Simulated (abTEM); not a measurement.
# Atom columns of CaGa₂ along [100]: a STEM simulation

CaGa₂, hexagonal, space group P6/mmm (No. 191); a = 4.467 Å and c = 3.872 Å. Multislice simulation (abTEM) with 200 keV electrons focused to a probe of 21 mrad half-angle, through 36 Å of crystal along [100], averaged over 2 snapshots of vibrating atoms. The potential is that of free atoms plus the change by bonding from a density by PBE in GPAW (a 450 eV cutoff and 6 × 6 × 6 k-points). The annular bright-field detector collects from 10 to 21 mrad. Columns that are equal by symmetry are averaged.

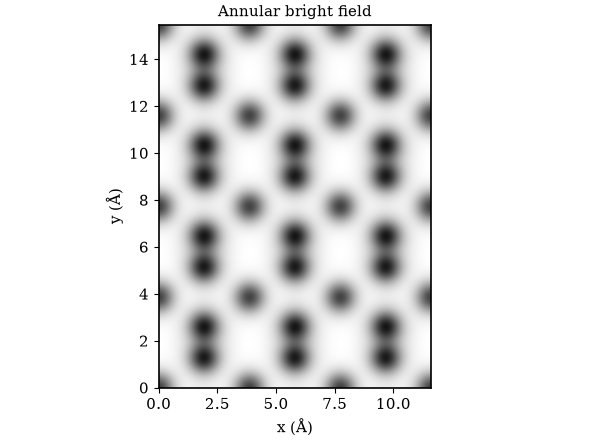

In the annular bright field atoms are dark: the Ga column lies about 24 % under the open gap and Ca about 19 %.

The structure is taken as given: this run doesn't tell whether it is the form that the compound takes at room conditions.

The run (abTEM, STEM image, CaGa2) took 28 s on 1 thread of Arm Neoverse V1, shared host.
